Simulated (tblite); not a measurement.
**Run report: SiH₂O (charge +1), geometry relaxation**

SiH₂O, charge +1, multiplicity 2, SMILES [OH+]=[SiH], computed with GFN2-xTB geometry optimisation, gas phase (tblite 0.8.0).

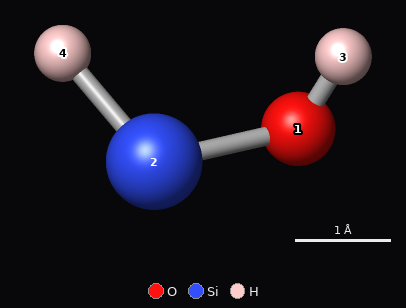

**Figure 1.** The input geometry (ball-and-stick view, seen on its broad side; atoms are numbered from 1 in the order of the input). Bond lengths as drawn: H–O 0.97 Å, H–Si 1.50 Å and O–Si 1.69 Å.

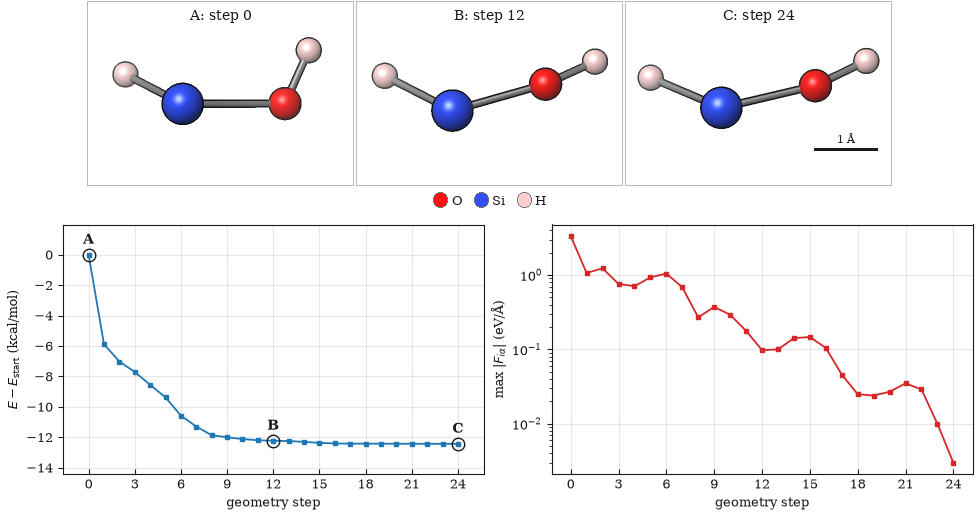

**Figure 2.** Frames of the relaxation (ball-and-stick view, seen at a tilt) above the curves, on which the letters mark them (steps are counted from 0).

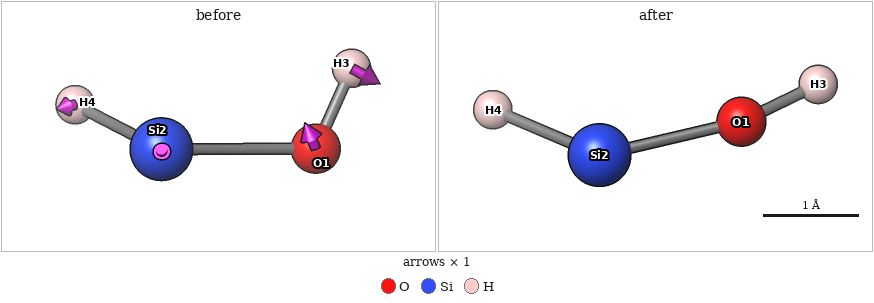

**Figure 3.** Before (left) and after (right) the relaxation, at one scale (ball-and-stick view, seen at a tilt). The pink arrows give the displacements, at true length. Over 24 geometry steps the energy falls by 12.4 kcal/mol. Largest force component: 3.4 eV/Å at the start, 0.003 eV/Å at the end. The largest move after the best rigid fit is that of H3, 0.35 Å. Largest moves by element: H 0.35 Å, O 0.32 Å, Si 0.20 Å. Among the contacts that change: O1–Si2 1.692 → 1.545 Å, Si2–H4 1.502 → 1.461 Å. Among the angles that change: Si2–O1–H3 117.1° → 160.8°, O1–Si2–H4 112.1° → 127.0°. (Atoms are counted from 1 in the order of the input.)

The input and output of the run follow.

## The input
```
{"job": {"kind": "relax", "xc": "GFN2-xTB", "basis": "xTB"}, "charge": 1, "multiplicity": 2}
O      1.163300    -0.509700    -0.365600
Si    -0.403000     0.037900    -0.036100
H      1.889600    -0.066000     0.089700
H     -0.581600     1.486400    -0.389700
```

The first line tells a small driver script what to run in tblite; the rest is the geometry in Å.

Run as:
```bash
OMP_NUM_THREADS=1 python <driver script> task.json out
```

## What the program printed
```
step      E/eV     max force
  0    -172.16573    3.778
  1    -172.42094    1.461
  2    -172.47012    1.470
  3    -172.49994    0.787
  4    -172.53670    0.723
  5    -172.57243    1.070
  6    -172.62444    1.424
  7    -172.65556    0.798
  8    -172.68018    0.284
  9    -172.68601    0.392
 10    -172.69103    0.295
 11    -172.69450    0.182
 12    -172.69603    0.109
 13    -172.69690    0.129
 14    -172.69907    0.170
 15    -172.70184    0.159
 16    -172.70372    0.108
 17    -172.70418    0.047
 18    -172.70428    0.031
 19    -172.70430    0.028
 20    -172.70439    0.028
 21    -172.70451    0.036
 22    -172.70466    0.029
 23    -172.70472    0.010
 24    -172.70472    0.003
```

## Trajectory as extended XYZ (Å, eV, eV/Å), 25 frames, from step=0 to step=24
```
4
Properties=species:S:1:pos:R:3:forces:R:3 step=0 energy=-172.16573
O     1.1633   -0.5097   -0.3656   -3.3670   1.3350   1.0730
Si   -0.4030    0.0379   -0.0361    3.1250  -0.4710  -1.0960
H     1.8896   -0.0660    0.0897    0.4190  -0.2840  -0.1830
H    -0.5816    1.4864   -0.3897   -0.1770  -0.5800   0.2060
4
Properties=species:S:1:pos:R:3:forces:R:3 step=1 energy=-172.42094
O     1.1152   -0.4906   -0.3503   -0.4030   0.9160   1.0650
Si   -0.3583    0.0311   -0.0518    0.7290   0.3130  -0.6800
H     1.8956   -0.0700    0.0871   -0.1650  -0.6590  -0.6070
H    -0.5842    1.4781   -0.3867   -0.1610  -0.5700   0.2220
4
Properties=species:S:1:pos:R:3:forces:R:3 step=2 energy=-172.47012
O     1.0987   -0.4691   -0.3265    1.0140  -0.0530   0.4250
Si   -0.3359    0.0361   -0.0680   -1.2350   0.7500  -0.2720
H     1.8934   -0.0838    0.0747    0.4130  -0.3770  -0.3190
H    -0.5878    1.4654   -0.3818   -0.1920  -0.3200   0.1660
4
Properties=species:S:1:pos:R:3:forces:R:3 step=3 energy=-172.49994
O     1.1048   -0.4649   -0.3163    0.0070  -0.0390   0.3040
Si   -0.3443    0.0457   -0.0752   -0.5270   0.2580  -0.2950
H     1.8988   -0.0909    0.0686    0.7590  -0.1780  -0.1050
H    -0.5910    1.4587   -0.3788   -0.2390  -0.0410   0.0970
4
Properties=species:S:1:pos:R:3:forces:R:3 step=4 energy=-172.53670
O     1.1036   -0.4551   -0.2908   -0.4730   0.0570   0.2880
Si   -0.3582    0.0629   -0.0955    0.1090  -0.5080  -0.1910
H     1.9247   -0.1066    0.0563    0.7090  -0.1290  -0.0590
H    -0.6017    1.4473   -0.3717   -0.3440   0.5790  -0.0370
4
Properties=species:S:1:pos:R:3:forces:R:3 step=5 energy=-172.57243
O     1.0994   -0.4422   -0.2566   -0.4570   0.1890   0.3260
Si   -0.3726    0.0725   -0.1204    0.5200  -0.9300  -0.1010
H     1.9612   -0.1276    0.0401    0.3420  -0.1870  -0.1240
H    -0.6196    1.4459   -0.3647   -0.4040   0.9280  -0.1020
4
Properties=species:S:1:pos:R:3:forces:R:3 step=6 energy=-172.62444
O     1.0923   -0.4122   -0.1809    0.0200   0.4070   0.3040
Si   -0.3958    0.0778   -0.1715    1.0480  -0.9640  -0.0020
H     2.0344   -0.1755    0.0029   -0.6780  -0.3090  -0.2160
H    -0.6625    1.4585   -0.3521   -0.3900   0.8660  -0.0870
4
Properties=species:S:1:pos:R:3:forces:R:3 step=7 energy=-172.65556
O     1.0934   -0.3999   -0.1573    0.2180   0.2570   0.2090
Si   -0.3920    0.0704   -0.1855    0.6850  -0.4080  -0.0230
H     2.0456   -0.1922   -0.0096   -0.6120  -0.2530  -0.1530
H    -0.6787    1.4703   -0.3493   -0.2920   0.4040  -0.0320
4
Properties=species:S:1:pos:R:3:forces:R:3 step=8 energy=-172.68018
O     1.0987   -0.3831   -0.1275    0.2700  -0.0190   0.0870
Si   -0.3792    0.0630   -0.2030    0.0210   0.2170  -0.0530
H     2.0500   -0.2149   -0.0255   -0.1250  -0.1300  -0.0430
H    -0.7011    1.4836   -0.3456   -0.1660  -0.0680   0.0090
4
Properties=species:S:1:pos:R:3:forces:R:3 step=9 energy=-172.68601
O     1.1017   -0.3667   -0.0915    0.3640   0.0200   0.0100
Si   -0.3774    0.0657   -0.2266    0.1190   0.2910  -0.0040
H     2.0695   -0.2404   -0.0435   -0.3730  -0.1210  -0.0080
H    -0.7254    1.4901   -0.3401   -0.1100  -0.1900   0.0030
4
Properties=species:S:1:pos:R:3:forces:R:3 step=10 energy=-172.69103
O     1.1067   -0.3601   -0.0788    0.0870  -0.0330  -0.0260
Si   -0.3699    0.0697   -0.2349    0.0360   0.2930   0.0060
H     2.0683   -0.2514   -0.0496   -0.0350  -0.0700   0.0220
H    -0.7367    1.4904   -0.3384   -0.0870  -0.1900  -0.0020
4
Properties=species:S:1:pos:R:3:forces:R:3 step=11 energy=-172.69450
O     1.1104   -0.3515   -0.0613    0.0020  -0.0440  -0.0600
Si   -0.3624    0.0788   -0.2465    0.0220   0.1780   0.0320
H     2.0723   -0.2667   -0.0579    0.0620  -0.0460   0.0420
H    -0.7520    1.4880   -0.3360   -0.0860  -0.0880  -0.0140
4
Properties=species:S:1:pos:R:3:forces:R:3 step=12 energy=-172.69603
O     1.1127   -0.3472   -0.0523   -0.0140  -0.0440  -0.0740
Si   -0.3568    0.0872   -0.2526    0.0220   0.0530   0.0470
H     2.0751   -0.2767   -0.0619    0.0900  -0.0360   0.0500
H    -0.7628    1.4853   -0.3349   -0.0980   0.0280  -0.0230
4
Properties=species:S:1:pos:R:3:forces:R:3 step=13 energy=-172.69690
O     1.1144   -0.3462   -0.0500   -0.0230  -0.0410  -0.0780
Si   -0.3533    0.0924   -0.2541    0.0230  -0.0070   0.0510
H     2.0771   -0.2821   -0.0625    0.0990  -0.0300   0.0520
H    -0.7699    1.4845   -0.3350   -0.1000   0.0780  -0.0250
4
Properties=species:S:1:pos:R:3:forces:R:3 step=14 energy=-172.69907
O     1.1188   -0.3473   -0.0509   -0.0370  -0.0290  -0.0780
Si   -0.3452    0.1042   -0.2534    0.0190  -0.0950   0.0540
H     2.0821   -0.2930   -0.0607    0.1080  -0.0180   0.0510
H    -0.7873    1.4847   -0.3366   -0.0900   0.1420  -0.0260
4
Properties=species:S:1:pos:R:3:forces:R:3 step=15 energy=-172.70184
O     1.1245   -0.3535   -0.0617   -0.0490  -0.0050  -0.0630
Si   -0.3359    0.1180   -0.2461    0.0100  -0.1350   0.0450
H     2.0887   -0.3035   -0.0532    0.0950  -0.0070   0.0400
H    -0.8089    1.4876   -0.3407   -0.0560   0.1470  -0.0210
4
Properties=species:S:1:pos:R:3:forces:R:3 step=16 energy=-172.70372
O     1.1281   -0.3635   -0.0811   -0.0290   0.0270  -0.0300
Si   -0.3309    0.1260   -0.2329    0.0120  -0.1050   0.0230
H     2.0930   -0.3058   -0.0417    0.0310  -0.0060   0.0170
H    -0.8219    1.4919   -0.3459   -0.0130   0.0840  -0.0100
4
Properties=species:S:1:pos:R:3:forces:R:3 step=17 energy=-172.70418
O     1.1275   -0.3672   -0.0896    0.0070   0.0310  -0.0110
Si   -0.3326    0.1234   -0.2272   -0.0020  -0.0460   0.0090
H     2.0922   -0.3013   -0.0374   -0.0050  -0.0130   0.0060
H    -0.8187    1.4938   -0.3475    0.0000   0.0280  -0.0030
4
Properties=species:S:1:pos:R:3:forces:R:3 step=18 energy=-172.70428
O     1.1266   -0.3667   -0.0902    0.0160   0.0250  -0.0090
Si   -0.3346    0.1200   -0.2268   -0.0130  -0.0040   0.0040
H     2.0912   -0.2990   -0.0373   -0.0070  -0.0160   0.0060
H    -0.8149    1.4943   -0.3473    0.0040  -0.0050  -0.0010
4
Properties=species:S:1:pos:R:3:forces:R:3 step=19 energy=-172.70430
O     1.1266   -0.3661   -0.0901    0.0090   0.0240  -0.0100
Si   -0.3351    0.1193   -0.2269   -0.0100   0.0030   0.0040
H     2.0911   -0.2990   -0.0374   -0.0030  -0.0160   0.0060
H    -0.8143    1.4944   -0.3473    0.0040  -0.0110   0.0000
4
Properties=species:S:1:pos:R:3:forces:R:3 step=20 energy=-172.70439
O     1.1269   -0.3627   -0.0902   -0.0110   0.0210  -0.0110
Si   -0.3365    0.1175   -0.2271   -0.0020   0.0200   0.0040
H     2.0913   -0.3006   -0.0373    0.0070  -0.0130   0.0060
H    -0.8135    1.4944   -0.3471    0.0060  -0.0270   0.0010
4
Properties=species:S:1:pos:R:3:forces:R:3 step=21 energy=-172.70451
O     1.1277   -0.3573   -0.0911   -0.0240   0.0150  -0.0100
Si   -0.3378    0.1163   -0.2269    0.0050   0.0300   0.0030
H     2.0923   -0.3044   -0.0365    0.0120  -0.0100   0.0060
H    -0.8139    1.4940   -0.3472    0.0060  -0.0350   0.0010
4
Properties=species:S:1:pos:R:3:forces:R:3 step=22 energy=-172.70466
O     1.1292   -0.3495   -0.0933   -0.0200   0.0060  -0.0060
Si   -0.3388    0.1162   -0.2261    0.0080   0.0270   0.0010
H     2.0941   -0.3111   -0.0347    0.0070  -0.0040   0.0030
H    -0.8162    1.4930   -0.3475    0.0050  -0.0290   0.0010
4
Properties=species:S:1:pos:R:3:forces:R:3 step=23 energy=-172.70472
O     1.1303   -0.3453   -0.0952   -0.0080   0.0000  -0.0020
Si   -0.3386    0.1173   -0.2253    0.0030   0.0100   0.0000
H     2.0952   -0.3155   -0.0333    0.0030   0.0000   0.0010
H    -0.8185    1.4921   -0.3479    0.0010  -0.0100   0.0010
4
Properties=species:S:1:pos:R:3:forces:R:3 step=24 energy=-172.70472
O     1.1305   -0.3452   -0.0957   -0.0030  -0.0010   0.0000
Si   -0.3382    0.1181   -0.2250    0.0000   0.0020   0.0000
H     2.0954   -0.3161   -0.0329    0.0020   0.0000   0.0000
H    -0.8193    1.4918   -0.3481    0.0000  -0.0020   0.0000
```

## Key numbers

```tsv
quantity	value
outcome	converged
total energy	−172.7047 eV
hardware	1 CPU thread, shared host
peak memory	0.4 GiB
```

Run time: the GFN2-xTB geometry optimisation behind this (4 atoms in its input) needed 0.06 s on one thread of Arm Neoverse V1. The machine was shared, so the time is rough.
